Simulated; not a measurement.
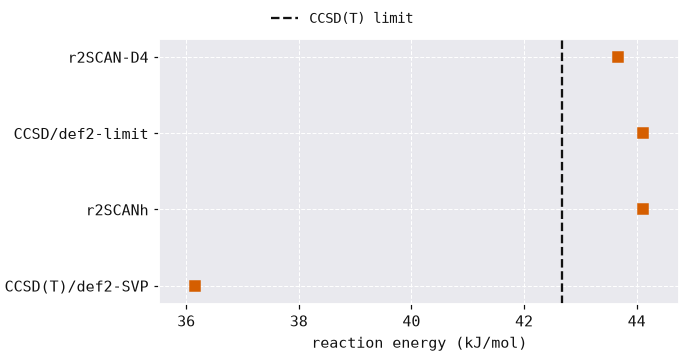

Electronic reaction energy of BSiNH₆O (NBO[SiH3]) → BSiNH₆O (OBN[SiH3]) (SMILES in brackets) at several levels (functionals in def2-TZVPP unless a basis is named), isolated molecules at PBE0-D4 triple-zeta geometries, minima by their frequencies, no zero-point or thermal terms. The line is frozen-core CCSD(T) at the basis limit (MP2 extrapolated from triple and quadruple zeta, plus CCSD(T) less MP2 in a smaller set). No dispersion term is added to r2SCANh. The distance of CCSD(T)/def2-SVP to the limit includes basis error.

Which level comes closest to the line (CCSD(T) limit), and which misses most?

Answer. Closest r2SCAN-D4 (43.7 kJ/mol), against 42.7 kJ/mol; farthest CCSD(T)/def2-SVP (36.2 kJ/mol).

What range do the values span, the line included?

Answer. From 36.2 kJ/mol (CCSD(T)/def2-SVP) to 44.1 kJ/mol (r2SCANh).

Known limits of this run: one conformer of each flexible molecule.
